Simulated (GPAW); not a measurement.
**CsI (honeycomb monolayer): changed settings of a GW run in GPAW**

What do changed inputs do to GW on CsI (honeycomb monolayer)?

Main program and level: GPAW 26.7.0; LDA and many-body steps on it, plane waves.

## (1) Set-up

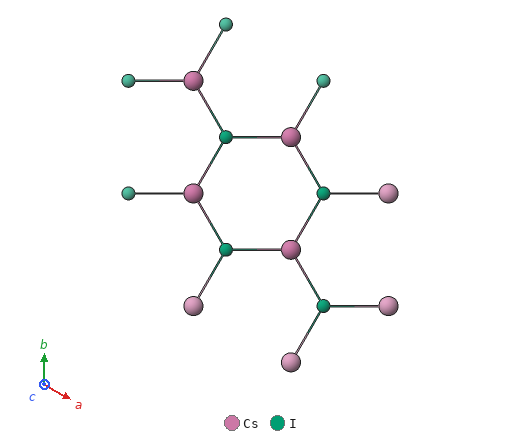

Start, viewed from above; caesium pink, iodine teal. 2×2×1 cells are drawn. Some periodic images of atoms are drawn too.

The cell holds 2 atoms: 1 Cs and 1 I. Its edges and angles: a = 6.186 Å, b = 6.186 Å, c = 11.400 Å, α = 90.0°, β = 90.0°, γ = 120.0°. Vacuum lies along c.

As a file:

```xyz
2
Lattice="6.1857 0.0000 0.0000 -3.0928 5.3570 0.0000 0.0000 0.0000 11.4000" Properties=species:S:1:pos:R:3
Cs    0.0000    3.5713    5.6866
I     3.0928    1.7857    5.7132
```

The structure was relaxed with LDA. The runs that relaxed it are not among those shown. Spin-orbit coupling is left out unless a step names it.

## (2) Base

This step: GPAW 26.7.0; G0W0 on LDA, plane waves, PAW.

G0W0 replaces the xc potential by the self-energy, built once from these orbitals. Only a window of levels is corrected, while the sums run over the empty bands that the input names.

Input file run.py:

```python
import json
import numpy as np
from gpaw.mpi import world
from gpaw.response.g0w0 import G0W0

gw = G0W0('full.gpw',
    filename='gw',
    kpts=[0, 2],
    bands=(6, 10),
    ecut=18,
    nbands=65,
    truncation='2D',
    integrate_gamma='sphere',
    q0_correction=True,
    frequencies={'type': 'nonlinear', 'domega0': 0.15, 'omega2': 15.0},
    eta=0.1,
    nblocksmax=True)
gw.calculate()
res = {mode: {k: v for k, v in r.items() if k != 'sigma_eskwn'}
       for mode, r in gw.all_results.items()}

if world.rank == 0:
    with open('result.json', 'w') as f:
        json.dump(res, f, default=lambda x: x.tolist())
```

Command:

```sh
mpirun -n 4 gpaw python run.py
```

Numbers of over 12 decimals in the logs are rounded to 6 here.

What it wrote:

```text
Using integrator: PointIntegrator
NonLinearFrequencyDescriptor(from 0.000 to 39.532 eV, 127 points)
Nonperiodic BCs:  [False False  True]
Using integrator: PointIntegrator
NonLinearFrequencyDescriptor(from 0.000 to 39.532 eV, 127 points)
Nonperiodic BCs:  [False False  True]
Applying analytical 2D correction to W:
    Evaluating Gamma point contribution to W on a 23x23x1 grid
  ___  _ _ _
 |   || | | |
 | | || | | |
 |__ ||_____|
 |___|

BZ k-points: Symmetries present (total): 6

  [... matrices ...]
9 k-points: 3 x 3 x 1 Monkhorst-Pack grid
3 k-points in the irreducible part of the Brillouin zone
       k-points in crystal coordinates                weights
   0:     0.00000000    0.00000000    0.00000000          1/9
   1:     0.33333333    0.00000000    0.00000000          6/9
   2:     0.33333333    0.33333333    0.00000000          2/9

Distributing spins, k-points and bands (1 x 2 x 4) over 1 process
Number of blocks: 4

Quasi particle states:
k-points (IBZ indices): [0, 2]
Band range: (6, 10)
  [... matrices ...]
Computational parameters:
Plane wave cut-off: 18 eV
Number of bands: 65
Coulomb cutoff: 2D
Broadening: 0.1 eV

fxc modes: GW
Kernel: RPA
Using full-frequency real axis integration
Summing all q:

Calculating screened Coulomb potential
2D Coulomb truncation
NonLinearFrequencyDescriptor(from 0.000 to 39.532 eV, 127 points)
Removing empty qpoint cache files...

Calculating chi0 body with:
    Ground state adapter containing:
    Number of spins: 1
    Number of kpoints: 9
    Number of irreducible kpoints: 3
    Number of completely occupied states: 8
    Number of partially occupied states: 8
    Occupied states memory: 7.0 M / cpu

    Linear response parametrization:
    q_c: [0.0, 0.0, 0.0]
    Number of frequency points: 127
    Planewave cutoff: 18.0
    Number of bands: 65
    Number of planewaves: 67
    Broadening (eta): 0.1
    comm.size: 4
    kncomm.size: 1
    blockcomm.size: 4

    Memory estimate of potentially large arrays:
        chi0_wGG: 2.174770 M / cpu
Integrating chi0 body.

Symmetries of q_c:
    Direct symmetries (Uq -> q): 6
    Indirect symmetries (TUq -> q): 6
In total 12 allowed symmetries.

  [... matrices ...]
3 groups of equivalent kpoints. 66.666667% reduction.

Integral kind: spectral function
Integrating chi0 head and wings.

Symmetries of q_c:
    Direct symmetries (Uq -> q): 6
    Indirect symmetries (TUq -> q): 6
In total 12 allowed symmetries.

  [... matrices ...]
3 groups of equivalent kpoints. 66.666667% reduction.

Integral kind: spectral function wings

Calculating chi0 body with:
    Ground state adapter containing:
    Number of spins: 1
    Number of kpoints: 9
    Number of irreducible kpoints: 3
    Number of completely occupied states: 8
    Number of partially occupied states: 8
    Occupied states memory: 7.0 M / cpu

[... the further q-points ...]

Results:
f:      Occupation numbers
eps:     KS-eigenvalues [eV]
vxc:     KS vxc [eV]
exx:     Exact exchange [eV]
sigma:   Self-energies [eV]
dsigma:  Self-energy derivatives
Z:       Renormalization factors
qp:      QP-energies [eV]

k-point 0 (0): (0.000, 0.000, 0.000)                GW
band       f     eps     vxc     exx   sigma  dsigma       Z      qp
                                                                   GW
   6   1.000  -3.920 -13.540 -16.548   1.370  -0.207   0.828  -5.277
   7   1.000  -3.693 -13.139 -16.259   1.302  -0.159   0.863  -5.263
   8   0.000   0.257  -4.583  -1.859  -1.285  -0.090   0.918   1.577
   9   0.000   1.811  -4.337  -1.877  -1.098  -0.097   0.911   3.053

k-point 1 (2): (0.333, 0.333, 0.000)                GW
band       f     eps     vxc     exx   sigma  dsigma       Z      qp
                                                                   GW
   6   1.000  -3.743 -13.024 -16.151   1.297  -0.225   0.816  -5.237
   7   1.000  -3.645 -14.135 -17.077   1.381  -0.170   0.855  -4.979
   8   0.000   1.260  -6.336  -2.918  -1.404  -0.132   0.884   3.040
   9   0.000   1.637  -5.678  -2.392  -1.348  -0.126   0.888   3.358
```

Wall time 11 s (4 MPI ranks of Arm Neoverse V1, shared host); peak memory 1.4 GiB.

Numbers from this step:

| Item | Value |
| --- | --- |
| G0W0 gap on the points computed | 6.556 eV |
| least direct G0W0 gap on the computed points | 6.840 eV |
| Z at the valence top | 0.8548 |
| Z at the conduction bottom | 0.9178 |
| starting gap on the mesh | 3.902 eV |
| k of the valence top | 0.3333, 0.3333, 0 |
| k of the conduction bottom | 0, 0, 0 |

The gap on the mesh goes from 3.90 eV to 6.56 eV, a correction of +2.65 eV.

## (3) Point outside the list

Edit run.py of step 2 so:

```diff
@@ -7,6 +7,6 @@
     filename='gw',
-    kpts=[0, 2],
+    kpts=[8],
     bands=(6, 10),
-    ecut=18,
-    nbands=65,
+    ecut=24,
+    nbands=100,
     truncation='2D',
```

Command:

```sh
mpirun -n 4 gpaw python run.py
```

What it wrote:

```text
Using integrator: PointIntegrator
NonLinearFrequencyDescriptor(from 0.000 to 46.717 eV, 137 points)
Nonperiodic BCs:  [False False  True]
Using integrator: PointIntegrator
NonLinearFrequencyDescriptor(from 0.000 to 46.717 eV, 137 points)
Nonperiodic BCs:  [False False  True]
Applying analytical 2D correction to W:
    Evaluating Gamma point contribution to W on a 23x23x1 grid
  ___  _ _ _
 |   || | | |
 | | || | | |
 |__ ||_____|
 |___|

--- the script ended with ---
IndexError: index 8 is out of bounds for axis 0 with size 3
```

Run time: 13 s. Hardware: 4 MPI ranks; peak memory 0.77 GiB.

The run stopped with an error after 13 s.

The program's words: IndexError: index 8 is out of bounds for axis 0 with size 3

The fault put into this input: point outside the list.

## (4) The runs together

Times are wall times on 4 MPI ranks of Arm Neoverse V1, shared host, good to a factor of about two.

| run | mesh | bands | screening cutoff (eV) | DFT gap (eV) | gap on the mesh (eV) | direct (eV) | time |
| --- | --- | --- | --- | --- | --- | --- | --- |
| base | 3×3×1 | 65 | 18 | 3.902 | 6.556 | 6.840 | 11 s |

## (5) Outcome

```json
{"base": "6.556 eV", "known limits": "not at the basis limit; no spin-orbit coupling"}
```

**Reading.** Bands and cutoff are finite, so the gap is not at the basis limit. The miss can reach some tenths of an eV and take either sign; the mesh is an error of its own. These stock PAW sets were not made for GW; the filled d or f shell of I lies in the frozen core, which bears on start and correction. In the G0W0 run levels were corrected at 2 k points alone, so a gap called «on the mesh» is the least over those, and an edge elsewhere would be missed. Mesh or cutoff lie under what a gap needs, so these runs test behaviour and cost; their gaps are not to be quoted. The many-body steps are scalar-relativistic: spin-orbit coupling is not in them.

[Paths, hosts, dates, memory and timing lines, banners, echoed tables and standing remarks are left out of the program output.]

[Logs are printed without paths, hosts, clocks, repeated set-up lines and the standing remarks that a program may print on its own settings, such as how far it seeks lower states.]

[Runs of the session that timed out or met a known fault of the program may be left out.]

[Hosts, paths, dates, database ids (printed as entryN), source tags and the programs' standing remarks are cut or masked in the printed files.]
